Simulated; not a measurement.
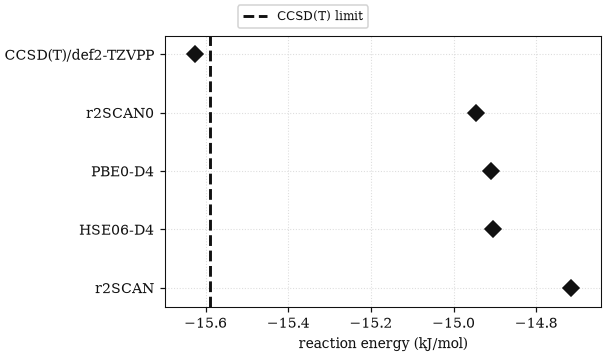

Electronic reaction energy of CH₂I₂ (ICI) + H₂Te ([TeH2]) → CH₃ITe ([TeH]CI) + HI (I) (SMILES in brackets) at several levels (functionals in def2-TZVPP unless a basis is named), isolated molecules at PBE0-D4 triple-zeta geometries, minima by their frequencies, no zero-point or thermal terms. The line is frozen-core CCSD(T) at the basis limit (MP2 extrapolated from triple and quadruple zeta, plus CCSD(T) less MP2 in a smaller set). No dispersion term is added to r2SCAN0 and r2SCAN. The distance of CCSD(T)/def2-TZVPP to the limit includes basis error. Core potentials past Kr.

### What do zero-point energy and temperature add?

Zero-point change −0.3 kJ/mol; at 298.15 K and 1 bar the CCSD(T) limit plus thermal terms gives an enthalpy of reaction of −15.1 and a free energy of −14.6 kJ/mol (harmonic PBE0-D4 modes, ideal gas).

### Which level comes closest to the line (CCSD(T) limit), and which misses most?

Closest CCSD(T)/def2-TZVPP (−15.6 kJ/mol), against −15.6 kJ/mol; farthest r2SCAN (−14.7 kJ/mol).

Caveats: outer-core shells are correlated without core-valence functions, which makes the correlated values less sure; spin-orbit coupling is left out, and with Te and I it can shift these values.
